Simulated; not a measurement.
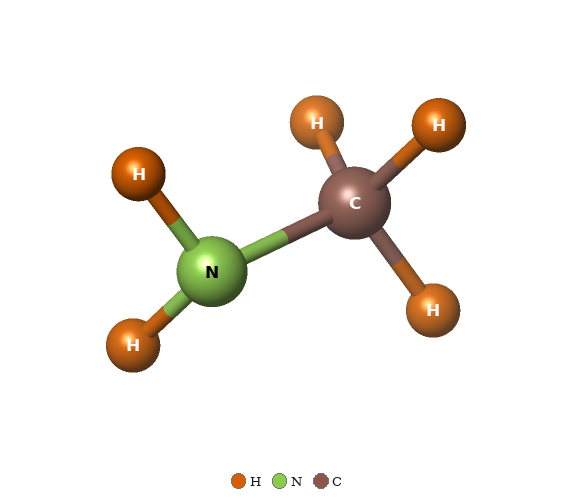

Ball-and-stick drawing of a structure. Every bond is drawn as one stick, whatever its order.

The computed structure is the end point of a PBE0-D4/def2-TZVP optimisation.

> Which formula does it have?

CH₅N, 7 atoms: 1 carbon, 5 hydrogen and 1 nitrogen.

> Count the bonded pairs by element.

3 C–H, 2 N–H, 1 C–N. Sticks follow a distance rule.

The parts below concern this one geometry. Atoms keep their numbers from picture to picture.

**Shape**

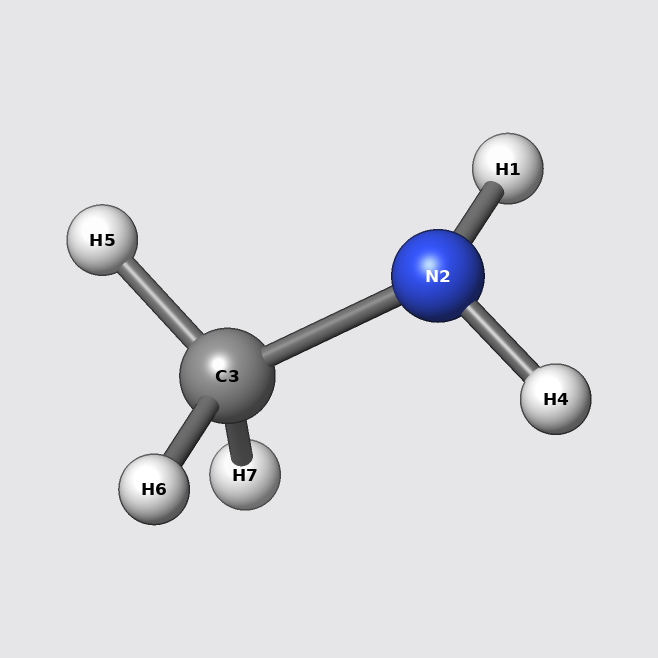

The atoms are numbered.

> Describe the coordination of atom 2.

N2 has 3 neighbours (H1 at 1.01, C3 at 1.45, H4 at 1.01 Å); the arrangement is trigonal pyramidal.

> Describe the coordination of atom 3.

C3 has 4 neighbours (N2 at 1.45, H5 at 1.09, H6 at 1.09, H7 at 1.10 Å); the arrangement is tetrahedral.

**Electronic properties**

Level of theory: RKS r2SCAN0-D4/def2-TZVPP.

> What is the dispersion correction?

−1.5 kJ/mol.

**Vibrations**

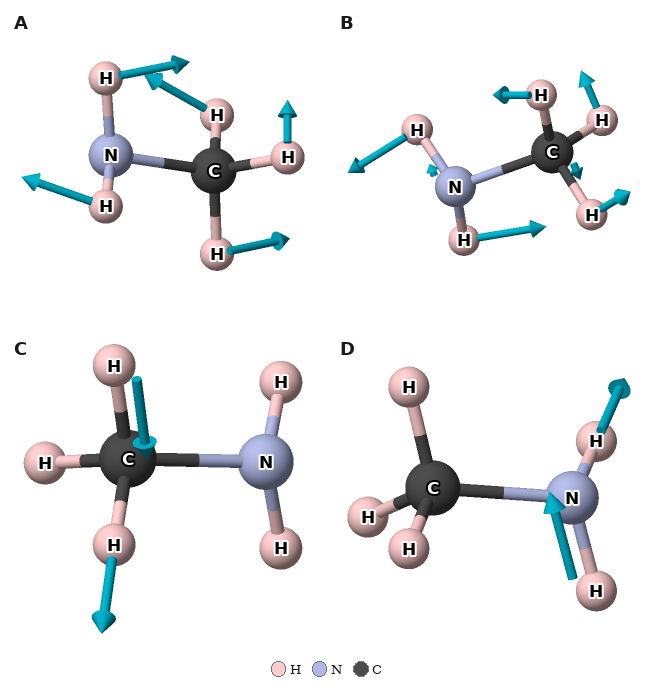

4 normal modes of one molecule or complex, as arrows. Harmonic vibrations computed with RKS PBE0-D4/def2-TZVP at a stationary point of the same level.

> Match the panels to the wavenumbers 975 cm⁻¹, 1347 cm⁻¹, 3120 cm⁻¹, 3613 cm⁻¹.

A: 975 cm⁻¹, angle bending
B: 1347 cm⁻¹, C–N–H bending
C: 3120 cm⁻¹, out-of-phase stretching of 2 C–H bonds
D: 3613 cm⁻¹, out-of-phase stretching of 2 N–H bonds

**Thermal motion**

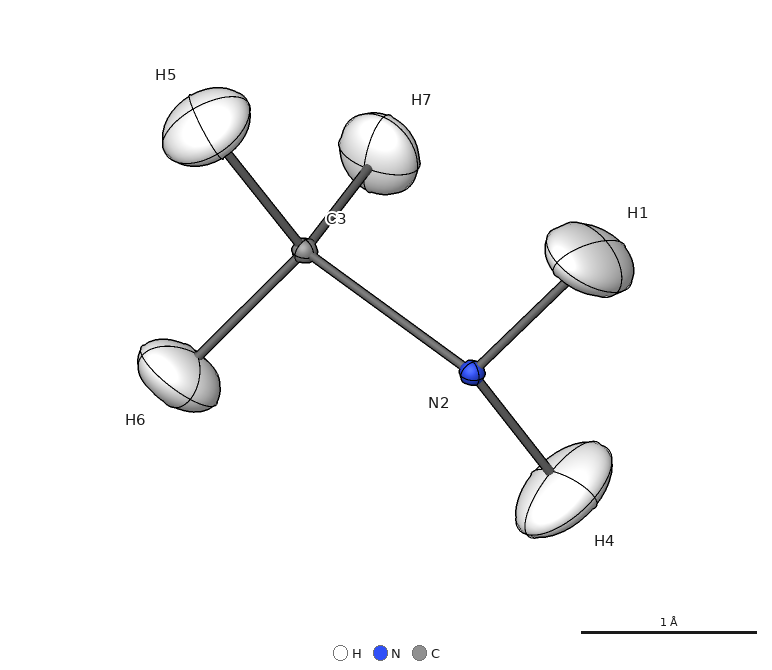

Displacement ellipsoids at the 50 % level, enlarged 1.5 times, from the internal vibrations of the free molecule (harmonic, no overall translation or rotation; no half-axis is drawn under 0.075 Å). Vibrations computed with RKS PBE0-D4/def2-TZVP. Temperature: 0 K (zero-point motion alone).

> Which atom has the largest mean-square displacement?

H1, H4, with U_eq = 0.0136 Å².

> Does H4 move more along its bond or across it?

Across it: the root-mean-square amplitude is 0.068 Å along the bond and up to 0.154 Å across, since bending and torsion are softer than stretching.

List U_eq and the three principal root-mean-square amplitudes for each kind of atom.

```tsv
atom	U_eq (Å²)	rms amplitudes (Å)
H1, H4	0.0136	0.067, 0.112, 0.154
N2	0.00035	0.015, 0.015, 0.025
C3	0.00044	0.017, 0.017, 0.027
H5, H6	0.0104	0.072, 0.108, 0.120
H7	0.0098	0.073, 0.109, 0.110
```

**Charges**

The questions are on Mulliken charges. Properties computed with RKS PBE0-D4/def2-TZVP.

> Which atom carries the highest charge (most positive or least negative)?

H1, H4 (0.22 e).

> And the lowest?

N2 (−0.52 e).

Give the Mulliken charges atom by atom.

```json
{"atom": "H1", "value (e)": "0.22"}
{"atom": "N2", "value (e)": "−0.52"}
{"atom": "C3", "value (e)": "−0.27"}
{"atom": "H4", "value (e)": "0.22"}
{"atom": "H5", "value (e)": "0.12"}
{"atom": "H6", "value (e)": "0.12"}
{"atom": "H7", "value (e)": "0.10"}
```

Mulliken values depend strongly on the basis set and can even reverse the polarity of a bond.

Wall-clock times with 7 atoms in the input: r2SCAN0-D4/def2-TZVPP, 0.9 s; PBE0-D4/def2-TZVP relaxation, 1.9 s; PBE0-D4/def2-TZVP vibrational analysis, 12 s. They ran on 4 threads of Arm Neoverse V2. Launch command: `dft run in.yaml --threads 4 --pin off --events-out ev --progress --plain --max-ram 9574MiB`. Each time covers all that its run computed. The hosts were shared, so the times are rough. The program was a development build.
